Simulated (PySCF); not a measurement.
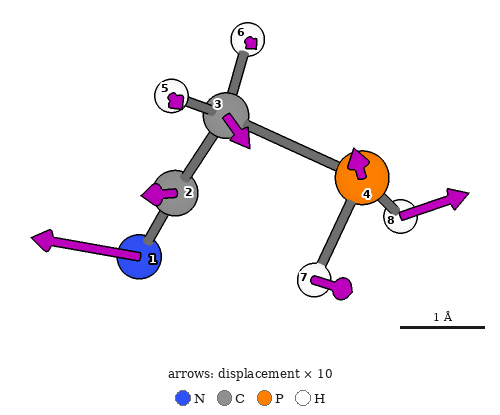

This is a relaxation of C$_{2}$H$_{4}$NP. The starting structure is drawn; purple arrows show the displacements, magnified 10 times. The two geometries are superimposed by the best rigid fit.

The picture is a ball-and-stick view, seen from a free direction.

The start comes from GFN2-xTB. Its atoms were then displaced at random by about 0.01 Å.

These are results of PySCF 2.14.0, density-fitted response routines, PBE0-D3(BJ)/def2-SVP geometry optimisation, gas phase, not measurements. 

> Describe the change and its energy.

The atom that moves furthest after the best rigid fit is N1 (0.15 Å). By element the largest moves are N 0.15 Å, H 0.09 Å, C 0.05 Å, P 0.04 Å. Among the contacts that change: C3–P4 1.933 → 1.881 Å, N1–C2 1.120 → 1.158 Å, P4–H7 1.390 → 1.427 Å, C2–C3 1.428 → 1.449 Å. Bond angles that change, for instance: C2–C3–P4 109.8° → 115.3°, H5–C3–H6 109.8° → 106.6°, C3–P4–H7 94.1° → 96.3°. After 5 geometry steps the energy has fallen by 17.9 kJ/mol. Cost: 12 s on 1 thread of Intel(R) Xeon(R) Platinum 8488C, with other jobs on the host.
